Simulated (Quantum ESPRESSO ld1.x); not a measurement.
## Lr: atomic calculation

System: Lr, configuration typed as [Rn] 5f14 7s2 7p1.
Method: radial all-electron Kohn-Sham run of Quantum ESPRESSO ld1.x with rel=0, dft='PW' as typed.

Log:
```
     Program LD1 v.7.5 starts

     Message from routine scf:
     warning: at least one error in KS equations
     --------------------------- All-electron run ----------------------------

     atomic number is103.00
     dft =PW   lsd =0 sic =0 latt =0  beta=0.20 tr2=1.0E-14
     Exchange-correlation= PW
                           (   1   4   0   0   0   0   0)
     mesh =2655 r(mesh) =  99.21319 a.u. xmin =-12.00 dx = 0.00800
     1 Ry =  13.60569312 eV

     n l     nl                  e(Ry)          e(Ha)          e(eV)
     1 0     1S 1( 2.00)     -9330.2579     -4665.1289   -126944.6251
     2 0     2S 1( 2.00)     -1655.6332      -827.8166    -22526.0369
     2 1     2P 1( 6.00)     -1608.3394      -804.1697    -21882.5717
     3 0     3S 1( 2.00)      -432.5784      -216.2892     -5885.5284
     3 1     3P 1( 6.00)      -408.7642      -204.3821     -5561.5200
     4 0     4S 1( 2.00)      -115.3027       -57.6513     -1568.7727
     4 1     4P 1( 6.00)      -103.8540       -51.9270     -1413.0053
     3 2     3D 1(10.00)      -364.1142      -182.0571     -4954.0263
     5 0     5S 1( 2.00)       -25.4506       -12.7253      -346.2730
     5 1     5P 1( 6.00)       -20.6927       -10.3464      -281.5389
     4 2     4D 1(10.00)       -82.3422       -41.1711     -1120.3232
     6 0     6S 1( 2.00)        -3.5552        -1.7776       -48.3710
     5 2     5D 1(10.00)       -12.1806        -6.0903      -165.7249
     4 3     4F 1(14.00)       -52.1520       -26.0760      -709.5636
     6 1     6P 1( 6.00)        -2.2358        -1.1179       -30.4194
     5 3     5F 1(14.00)        -1.9344        -0.9672       -26.3195
     7 0     7S 1( 2.00)        -0.3789        -0.1895        -5.1556
     7 1     7P 1( 1.00)        -0.1724        -0.0862        -2.3459

     final scf error:  9.8E-15 reached in  81 iterations

     Etot =  -67102.888554 Ry,  -33551.444277 Ha, -912981.309336 eV

     Ekin =   67086.406893 Ry,   33543.203446 Ha,  912757.064906 eV
     Encl = -159268.900470 Ry,  -79634.450235 Ha,-2166963.783838 eV
     Eh   =   26106.216718 Ry,   13053.108359 Ha,  355193.173264 eV
     Exc  =   -1026.611694 Ry,    -513.305847 Ha,  -13967.763668 eV

     normalization and overlap integrals

     s(1S/1S) =  1.000000  <r> =   0.0147  <r2> =    0.0003  r(max) =   0.0098
     s(1S/2S) = -0.000000
     s(1S/3S) =  0.000000
     s(1S/4S) = -0.000000
     s(1S/5S) = -0.000000
     s(1S/6S) = -0.000000
     s(1S/7S) = -0.000000
     s(2S/2S) =  1.000000  <r> =   0.0612  <r2> =    0.0044  r(max) =   0.0525
     s(2S/3S) =  0.000000
     s(2S/4S) = -0.000000
     s(2S/5S) = -0.000000
     s(2S/6S) = -0.000000
     s(2S/7S) =  0.000000
     s(2P/2P) =  1.000000  <r> =   0.0515  <r2> =    0.0032  r(max) =   0.0407
     s(2P/3P) =  0.000000
     s(2P/4P) =  0.000000
     s(2P/5P) = -0.000000
     s(2P/6P) = -0.000000
     s(2P/7P) = -0.000000
     s(3S/3S) =  1.000000  <r> =   0.1509  <r2> =    0.0259  r(max) =   0.1416
     s(3S/4S) = -0.000000
     s(3S/5S) = -0.000000
     s(3S/6S) = -0.000000
     s(3S/7S) =  0.000000
     s(3P/3P) =  1.000000  <r> =   0.1427  <r2> =    0.0235  r(max) =   0.1318
     s(3P/4P) = -0.000000
     s(3P/5P) = -0.000000
     s(3P/6P) = -0.000000
     s(3P/7P) =  0.000000
     s(4S/4S) =  1.000000  <r> =   0.3159  <r2> =    0.1121  r(max) =   0.3028
     s(4S/5S) = -0.000000
     s(4S/6S) = -0.000000
     s(4S/7S) =  0.000000
     s(4P/4P) =  1.000000  <r> =   0.3135  <r2> =    0.1111  r(max) =   0.2980
     s(4P/5P) = -0.000000
     s(4P/6P) = -0.000000
     s(4P/7P) =  0.000000
     s(3D/3D) =  1.000000  <r> =   0.1231  <r2> =    0.0176  r(max) =   0.1020
     s(3D/4D) = -0.000000
     s(3D/5D) = -0.000000
     s(5S/5S) =  1.000000  <r> =   0.6327  <r2> =    0.4470  r(max) =   0.6073
     s(5S/6S) =  0.000000
     s(5S/7S) =  0.000000
     s(5P/5P) =  1.000000  <r> =   0.6531  <r2> =    0.4785  r(max) =   0.6171
     s(5P/6P) =  0.000000
     s(5P/7P) =  0.000000
     s(4D/4D) =  1.000000  <r> =   0.3059  <r2> =    0.1072  r(max) =   0.2840
     s(4D/5D) = -0.000000
     s(6S/6S) =  1.000000  <r> =   1.4367  <r2> =    2.3063  r(max) =   1.2986
     s(6S/7S) =  0.000000
     s(5D/5D) =  1.000000  <r> =   0.7070  <r2> =    0.5671  r(max) =   0.6474
     s(4F/4F) =  1.000000  <r> =   0.2859  <r2> =    0.0944  r(max) =   0.2363
     s(4F/5F) = -0.000000
     s(6P/6P) =  1.000000  <r> =   1.6131  <r2> =    2.9302  r(max) =   1.4180
     s(6P/7P) =  0.000000
     s(5F/5F) =  1.000000  <r> =   0.9217  <r2> =    1.0165  r(max) =   0.7358
     s(7S/7S) =  1.000000  <r> =   3.9586  <r2> =   17.6583  r(max) =   3.4187
     s(7P/7P) =  1.000000  <r> =   5.0718  <r2> =   29.2498  r(max) =   4.2771

     ------------------------ End of All-electron run ------------------------
```

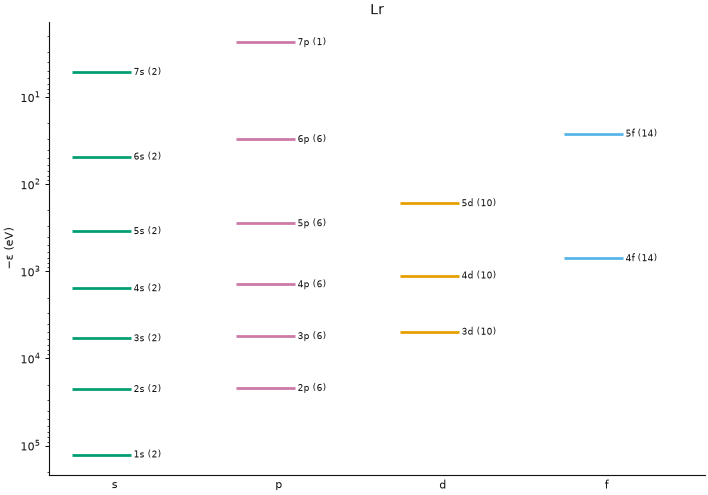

Fig. 1: All occupied levels, on a logarithmic scale of binding energy, are drawn (occupations in brackets). They are the filled levels of this odd run. The highest occupied level is 7p at −2.35 eV. The highest 5 occupied levels, from the top down, are 7p (−2.35 eV), 7s (−5.16 eV), 5f (−26.3 eV), 6p (−30.4 eV), 6s (−48.4 eV).

Input file:
```
 &input
    zed=103.0,
    iswitch=1,
    rel=0,
    dft='PW',
    config='[Rn] 5f14 7s2 7p1',
    xmin=-12.0,
    prefix='ld1',
    max_out_wfc=37,
    file_charge='ld1.rho',
 /
```

Run as:
```bash
OMP_NUM_THREADS=1 ld1.x < ld1.in > ld1.out
```

What the run reported:

- outcome: converged
- total energy: −33551.4443 hartree
- kinetic energy: 33543.2034 hartree
- electron–nucleus energy: −79634.4502 hartree
- Hartree energy: 13053.1084 hartree
- exchange–correlation energy: −513.305847 hartree
- SCF iterations: 81
- hardware: 1 CPU thread, shared host

What is odd here:

This input holds a deliberate oddity: xmin very low. The program ran to the end, and its total energy equals that of the same run with the usual input (−33551.44428 hartree) within 10⁻⁵ hartree, so the oddity leaves no trace in it. Relativity is left out, which matters for an atom this heavy.

Cost: of two timed runs behind this, the shorter took 1.6 s of wall time and the longer 2.2 s, on one thread of Intel Xeon at 2.6 GHz. The machines were shared with other jobs. Quantum ESPRESSO was version 7.5.
